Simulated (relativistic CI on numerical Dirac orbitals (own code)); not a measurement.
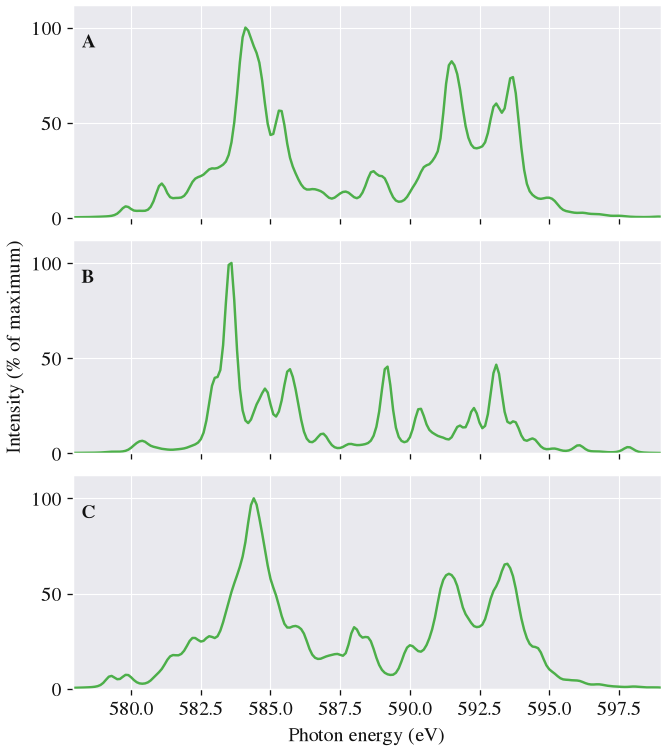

L₂,₃ X-ray absorption of Cr⁴⁺, [Ar] 3d², in 3 environments. Multiplet model: relativistic Dirac–Coulomb–Breit theory, one configuration a step, Slater integrals scaled by 0.8, 300 K, Voigt broadening (Lorentzian 0.24 eV, Gaussian 0.3 eV full widths), computed with a radial Dirac CI code.

(1) a field of D4h symmetry with 10Dq = 14,850, Ds = −1,500, Dt = −380 cm⁻¹
(2) no crystal field (free ion)
(3) a field of D4h symmetry with 10Dq = 14,850, Ds = 2,360, Dt = −380 cm⁻¹

Match the spectra to the environments.

A is (3), maxima at 581.1 eV (18), 584.1 eV (100), 585.3 eV (56), 587.7 eV (14), 588.7 eV (25), 591.5 eV (82), 593.1 eV (60) and 593.7 eV (74); B is (2), maxima at 583.6 eV (100), 584.8 eV (34), 585.7 eV (44), 586.9 eV (10), 589.2 eV (46), 590.4 eV (23), 591.8 eV (15), 592.3 eV (24), 593.1 eV (47), 593.7 eV (17) and 594.4 eV (8); C is (1), maxima at 579.8 eV (7), 582.2 eV (27), 582.8 eV (28), 584.4 eV (100), 585.9 eV (33), 587.4 eV (18), 588.0 eV (32), 590.0 eV (23), 591.4 eV (60) and 593.5 eV (66) (heights in % of each maximum). The ground-state spin is S = 1.00 in all.

Caveat: free-ion energies, so absolute edge positions are off by a few eV from solids.
